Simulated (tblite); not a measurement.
**Geometry relaxation of C$_{5}$H$_{8}$F$_{2}$OSi (part 1 of 2)**

System: C$_{5}$H$_{8}$F$_{2}$OSi.
Method: GFN2-xTB geometry optimisation, gas phase (tblite 0.8.0).

It belongs to a series of runs on one base structure; here: C replaced by Si.

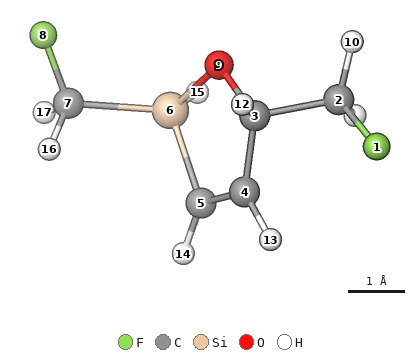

Figure 1. The starting structure (ball-and-stick view, seen at a tilt; atoms are numbered from 1 in the order of the input). Bond lengths as drawn: C–C 1.34 to 1.54 Å, C–F 1.37 to 1.39 Å, C–H 1.07 to 1.13 Å, C–O 1.35 Å, C–Si 1.85 Å, H–Si 1.47 Å and O–Si 1.72 Å.

Input
```
{"job": {"kind": "relax", "xc": "GFN2-xTB", "basis": "xTB"}, "charge": 0, "multiplicity": 1}
F     -3.353500     0.498300    -0.551500
C     -2.326800     0.803700     0.328600
C     -0.969600     0.650000    -0.388300
C     -0.890800    -0.698700    -0.852000
C      0.139400    -1.391000    -0.356600
Si     1.075600    -0.235900     0.744500
C      2.772000     0.026900     0.052100
F      3.249700     1.309800     0.171500
O     -0.003500     1.066100     0.452100
H     -2.473300     1.807300     0.745300
H     -2.325000     0.009100     1.133900
H     -1.060500     1.391000    -1.238100
H     -1.611000    -1.187600    -1.529400
H      0.451100    -2.404300    -0.531600
H      1.066900    -0.661800     2.148100
H      2.783600    -0.343400    -0.987300
H      3.468800    -0.627600     0.648900
```

The first line tells a small driver script what to run in tblite; the rest is the geometry in Å.

Hardware: 1 CPU thread, shared host.

Run as:
```bash
OMP_NUM_THREADS=1 python <driver script> task.json out
```

Output
```
step      E/eV     max force
  0    -817.08159    4.141
  1    -817.47776    1.075
  2    -817.52297    0.755
  3    -817.55830    0.556
  4    -817.58882    0.391
  5    -817.61054    0.304
  6    -817.62327    0.273
  7    -817.63484    0.259
  8    -817.64516    0.288
  9    -817.65389    0.294
 10    -817.66001    0.225
 11    -817.66494    0.155
 12    -817.66916    0.159
 13    -817.67237    0.160
 14    -817.67443    0.098
 15    -817.67597    0.090
 16    -817.67756    0.092
 17    -817.67909    0.109
 18    -817.68037    0.095
 19    -817.68150    0.082
 20    -817.68274    0.097
 21    -817.68406    0.090
 22    -817.68518    0.085
 23    -817.68598    0.059
 24    -817.68670    0.069
 25    -817.68763    0.078
 26    -817.68884    0.099
 27    -817.69029    0.102
 28    -817.69187    0.101
 29    -817.69356    0.110
 30    -817.69547    0.120
 31    -817.69763    0.102
 32    -817.69981    0.112
 33    -817.70173    0.116
 34    -817.70358    0.112
 35    -817.70571    0.106
 36    -817.70805    0.145
 37    -817.71029    0.144
 38    -817.71200    0.099
 39    -817.71313    0.079
 40    -817.71404    0.087
 41    -817.71495    0.072
 42    -817.71562    0.075
 43    -817.71580    0.088
 44    -817.71635    0.041
 45    -817.71657    0.036
 46    -817.71691    0.040
 47    -817.71729    0.057
 48    -817.71785    0.072
 49    -817.71848    0.064
 50    -817.71912    0.061
 51    -817.71969    0.057
 52    -817.72025    0.055
 53    -817.72087    0.066
 54    -817.72164    0.074
 55    -817.72272    0.073
 56    -817.72417    0.082
 57    -817.72580    0.082
 58    -817.72735    0.092
 59    -817.72829    0.129
 60    -817.72613    0.269
 61    -817.73018    0.077
 62    -817.73097    0.059
 63    -817.73295    0.120
 64    -817.73399    0.086
 65    -817.73508    0.102
 66    -817.73604    0.062
 67    -817.73698    0.065
 68    -817.73817    0.056
 69    -817.73907    0.056
 70    -817.73941    0.055
 71    -817.73989    0.047
 72    -817.74059    0.060
 73    -817.74123    0.045
 74    -817.74155    0.055
 75    -817.74176    0.051
 76    -817.74199    0.048
 77    -817.74246    0.053
 78    -817.74322    0.051
 79    -817.74382    0.049
 80    -817.74418    0.069
 81    -817.74461    0.052
 82    -817.74499    0.049
 83    -817.74556    0.042
 84    -817.74580    0.044
 85    -817.74617    0.045
 86    -817.74652    0.044
 87    -817.74695    0.049
 88    -817.74727    0.041
 89    -817.74734    0.085
 90    -817.74758    0.025
 91    -817.74767    0.022
 92    -817.74789    0.033
 93    -817.74801    0.038
 94    -817.74822    0.034
 95    -817.74838    0.027
 96    -817.74851    0.034
 97    -817.74867    0.036
 98    -817.74890    0.051
 99    -817.74923    0.073
100    -817.74959    0.080
101    -817.75012    0.077
102    -817.75073    0.089
103    -817.75155    0.075
104    -817.75124    0.228
105    -817.75275    0.055
106    -817.75315    0.043
107    -817.75348    0.107
108    -817.75374    0.051
109    -817.75396    0.037
110    -817.75459    0.034
111    -817.75484    0.039
112    -817.75499    0.051
113    -817.75519    0.055
114    -817.75535    0.052
115    -817.75549    0.033
116    -817.75565    0.043
117    -817.75583    0.029
118    -817.75603    0.044
119    -817.75638    0.043
120    -817.75689    0.041
121    -817.75751    0.051
122    -817.75707    0.203
123    -817.75850    0.066
124    -817.75901    0.060
125    -817.76052    0.101
126    -817.76095    0.045
127    -817.76140    0.040
128    -817.76217    0.045
129    -817.76275    0.059
130    -817.76362    0.076
131    -817.76452    0.089
132    -817.76532    0.059
133    -817.76572    0.113
134    -817.76651    0.063
135    -817.76710    0.059
136    -817.76794    0.057
137    -817.76888    0.080
138    -817.77008    0.107
139    -817.77167    0.114
140    -817.77316    0.155
141    -817.77446    0.114
142    -817.77540    0.188
143    -817.77649    0.087
144    -817.77732    0.050
145    -817.77795    0.050
146    -817.77840    0.059
147    -817.77870    0.056
148    -817.77886    0.037
149    -817.77898    0.046
150    -817.77911    0.037
151    -817.77928    0.042
152    -817.77952    0.043
153    -817.77977    0.047
154    -817.78017    0.049
155    -817.78066    0.048
156    -817.78129    0.055
157    -817.78166    0.121
158    -817.78240    0.058
159    -817.78294    0.041
160    -817.78339    0.058
161    -817.78355    0.032
162    -817.78368    0.020
163    -817.78379    0.015
164    -817.78382    0.014
165    -817.78386    0.014
166    -817.78388    0.014
167    -817.78391    0.013
168    -817.78395    0.016
169    -817.78401    0.020
170    -817.78409    0.025
171    -817.78420    0.023
172    -817.78433    0.034
173    -817.78451    0.032
174    -817.78474    0.036
175    -817.78498    0.036
176    -817.78523    0.033
177    -817.78546    0.028
178    -817.78560    0.020
179    -817.78567    0.016
180    -817.78572    0.013
181    -817.78576    0.021
182    -817.78579    0.026
183    -817.78582    0.020
184    -817.78584    0.010
185    -817.78585    0.006
```

Trajectory as extended XYZ (Å, eV, eV/Å), 13 of the 186 frames kept, from step=0 to step=185
```
17
Properties=species:S:1:pos:R:3:forces:R:3 step=0 energy=-817.08159
F    -3.3535    0.4983   -0.5515    0.3560   0.3470   0.5210
C    -2.3268    0.8037    0.3286   -0.3540  -1.1140   0.6250
C    -0.9696    0.6500   -0.3883   -2.7910   2.8140  -1.1990
C    -0.8908   -0.6987   -0.8520    0.7810  -3.2570  -1.0410
C     0.1394   -1.3910   -0.3566    0.0870   0.1190   0.0150
Si    1.0756   -0.2359    0.7445   -1.7420   1.0950   0.8750
C     2.7720    0.0269    0.0521    1.4610  -0.7530   0.3310
F     3.2497    1.3098    0.1715    0.0290  -0.2150  -0.3670
O    -0.0035    1.0661    0.4521    2.4320  -1.3180   1.0530
H    -2.4733    1.8073    0.7453   -0.0890  -0.2410  -0.1590
H    -2.3250    0.0091    1.1339   -0.3210   0.8370  -0.4820
H    -1.0605    1.3910   -1.2381    0.3400  -0.5040   0.2110
H    -1.6110   -1.1876   -1.5294    0.2280   0.8170   0.3860
H     0.4511   -2.4043   -0.5316   -0.5190  -0.0790  -0.2870
H     1.0669   -0.6618    2.1481   -0.0290   0.2530  -0.0010
H     2.7836   -0.3434   -0.9873    0.4420   0.6270   0.1300
H     3.4688   -0.6276    0.6489   -0.3110   0.5720  -0.6110
17
Properties=species:S:1:pos:R:3:forces:R:3 step=15 energy=-817.67597
F    -3.4136    0.5411   -0.4782   -0.0020   0.0280  -0.0100
C    -2.3563    0.7916    0.3563   -0.0330  -0.0130   0.0030
C    -1.0347    0.6411   -0.4112   -0.0210   0.0360   0.0420
C    -0.8776   -0.7729   -0.8885    0.0050   0.0360  -0.0220
C     0.1323   -1.4464   -0.3551   -0.0220  -0.0200  -0.0410
Si    1.0657   -0.2622    0.7672   -0.0290  -0.0110   0.0230
C     2.8413    0.0045    0.0769    0.0100  -0.0060  -0.0040
F     3.2772    1.3064    0.1902   -0.0610   0.0390   0.0380
O     0.0263    0.9659    0.4490    0.0410   0.0330  -0.0100
H    -2.4823    1.8075    0.7456    0.0620  -0.0640  -0.0130
H    -2.4009    0.0555    1.1660    0.0160   0.0580   0.0230
H    -1.0312    1.3474   -1.2506   -0.0200   0.0090  -0.0380
H    -1.5955   -1.1342   -1.6054   -0.0460  -0.0590   0.0030
H     0.3302   -2.4727   -0.5994    0.0400  -0.0670   0.0000
H     1.0352   -0.5127    2.2042    0.0480   0.0140   0.0050
H     2.8989   -0.2481   -0.9863    0.0420   0.0490  -0.0340
H     3.5780   -0.5997    0.6095   -0.0280  -0.0620   0.0340
17
Properties=species:S:1:pos:R:3:forces:R:3 step=31 energy=-817.69763
F    -3.4425    0.6161   -0.4200    0.0710  -0.0100   0.0120
C    -2.3366    0.8145    0.3640    0.0480   0.0040  -0.0070
C    -1.0491    0.6073   -0.4477   -0.0380  -0.0440  -0.0480
C    -0.9225   -0.8252   -0.8867    0.0240   0.0170  -0.0310
C     0.1081   -1.4905   -0.3796    0.0070   0.0120  -0.0400
Si    1.0636   -0.2862    0.7108   -0.0860  -0.0500  -0.0230
C     2.8468    0.0295    0.0979    0.0640   0.0270  -0.0280
F     3.2354    1.3184    0.3926    0.0430   0.0460   0.0270
O     0.0478    0.9525    0.3594   -0.0470  -0.0570  -0.0380
H    -2.3861    1.8370    0.7481    0.0060  -0.0090   0.0160
H    -2.3739    0.0903    1.1850   -0.0280   0.0450  -0.0090
H    -1.0639    1.2738   -1.3218   -0.0370   0.0180   0.0450
H    -1.6687   -1.2013   -1.5722    0.0450  -0.0030   0.0830
H     0.3077   -2.5208   -0.6226   -0.0100   0.0570   0.0730
H     1.0935   -0.4911    2.1552   -0.0920  -0.0300   0.0290
H     2.9757   -0.0897   -0.9802    0.0090   0.0120  -0.0420
H     3.5579   -0.6228    0.6080    0.0210  -0.0340  -0.0190
17
Properties=species:S:1:pos:R:3:forces:R:3 step=46 energy=-817.71691
F    -3.4477    0.6931   -0.3558    0.0070  -0.0160  -0.0090
C    -2.2983    0.8399    0.3728    0.0100  -0.0010  -0.0090
C    -1.0674    0.5666   -0.5010    0.0160  -0.0060  -0.0170
C    -0.9631   -0.8839   -0.8762    0.0030  -0.0210   0.0010
C     0.0993   -1.5236   -0.4045    0.0110   0.0020   0.0010
Si    1.0692   -0.2919    0.6357   -0.0280  -0.0100   0.0000
C     2.8740    0.0860    0.1221    0.0020   0.0020  -0.0100
F     3.2665    1.3030    0.6407    0.0030  -0.0400   0.0040
O     0.0771    0.9436    0.2186    0.0110   0.0240   0.0130
H    -2.2691    1.8686    0.7419   -0.0160   0.0030   0.0150
H    -2.3422    0.1342    1.2076    0.0120  -0.0010   0.0080
H    -1.1357    1.1994   -1.3966   -0.0130  -0.0090  -0.0090
H    -1.7517   -1.3031   -1.4809    0.0020   0.0110  -0.0050
H     0.2810   -2.5674   -0.5901   -0.0020   0.0300   0.0050
H     1.0049   -0.5454    2.0758    0.0010   0.0260   0.0150
H     3.0349    0.1466   -0.9582   -0.0200   0.0110   0.0240
H     3.5612   -0.6537    0.5380    0.0020  -0.0050  -0.0280
17
Properties=species:S:1:pos:R:3:forces:R:3 step=62 energy=-817.73097
F    -3.4386    0.6309   -0.3231    0.0100  -0.0190   0.0290
C    -2.2727    0.8270    0.3674    0.0000   0.0120  -0.0050
C    -1.0645    0.5663   -0.5423   -0.0100   0.0180   0.0290
C    -0.9574   -0.8943   -0.8783    0.0010   0.0320  -0.0070
C     0.0979   -1.5192   -0.3725    0.0020   0.0130  -0.0280
Si    1.0514   -0.2574    0.6450    0.0050   0.0390  -0.0010
C     2.8607    0.0787    0.1273   -0.0220   0.0240  -0.0110
F     3.3654    1.1399    0.8516    0.0060  -0.0540   0.0010
O     0.0966    0.9733    0.1318   -0.0380   0.0220   0.0310
H    -2.2668    1.8629    0.7185   -0.0010  -0.0120  -0.0020
H    -2.2623    0.1351    1.2163   -0.0220   0.0240  -0.0210
H    -1.1721    1.1850   -1.4437   -0.0060  -0.0550  -0.0110
H    -1.7461   -1.3292   -1.4712    0.0250   0.0000  -0.0320
H     0.2894   -2.5629   -0.5392   -0.0150  -0.0370   0.0430
H     0.9429   -0.4108    2.0961    0.0300  -0.0230  -0.0050
H     2.9502    0.3548   -0.9267    0.0580  -0.0030   0.0040
H     3.5189   -0.7681    0.3329   -0.0250   0.0200  -0.0140
17
Properties=species:S:1:pos:R:3:forces:R:3 step=77 energy=-817.74246
F    -3.4529    0.5453   -0.2877   -0.0030   0.0030  -0.0020
C    -2.2769    0.8155    0.3567    0.0030  -0.0060  -0.0140
C    -1.0802    0.5685   -0.5721    0.0200   0.0280   0.0120
C    -0.9447   -0.8962   -0.8827   -0.0230   0.0460   0.0040
C     0.0946   -1.5004   -0.3229    0.0120   0.0130  -0.0290
Si    1.0373   -0.1959    0.6468    0.0250   0.0280   0.0380
C     2.8538    0.0786    0.1143    0.0030  -0.0010  -0.0080
F     3.4868    0.9056    1.0200    0.0030  -0.0230  -0.0030
O     0.0767    1.0131    0.0888   -0.0010  -0.0250   0.0060
H    -2.3024    1.8621    0.6743   -0.0100  -0.0120  -0.0230
H    -2.2127    0.1559    1.2273   -0.0130   0.0000   0.0100
H    -1.2119    1.1681   -1.4827    0.0070  -0.0350   0.0080
H    -1.7000   -1.3471   -1.5054   -0.0250  -0.0200   0.0220
H     0.2940   -2.5496   -0.4372   -0.0080  -0.0270  -0.0200
H     0.9538   -0.3121    2.1031    0.0030   0.0110  -0.0240
H     2.9571    0.5559   -0.8642    0.0010  -0.0110   0.0290
H     3.4205   -0.8553    0.1137    0.0050   0.0290  -0.0070
```

Cost: the GFN2-xTB geometry optimisation behind this (17 atoms in its input) needed 1.1 s (wall time) on one thread of AMD EPYC 9R45, with a peak memory of 0.18 GiB. The machine was shared with other jobs.
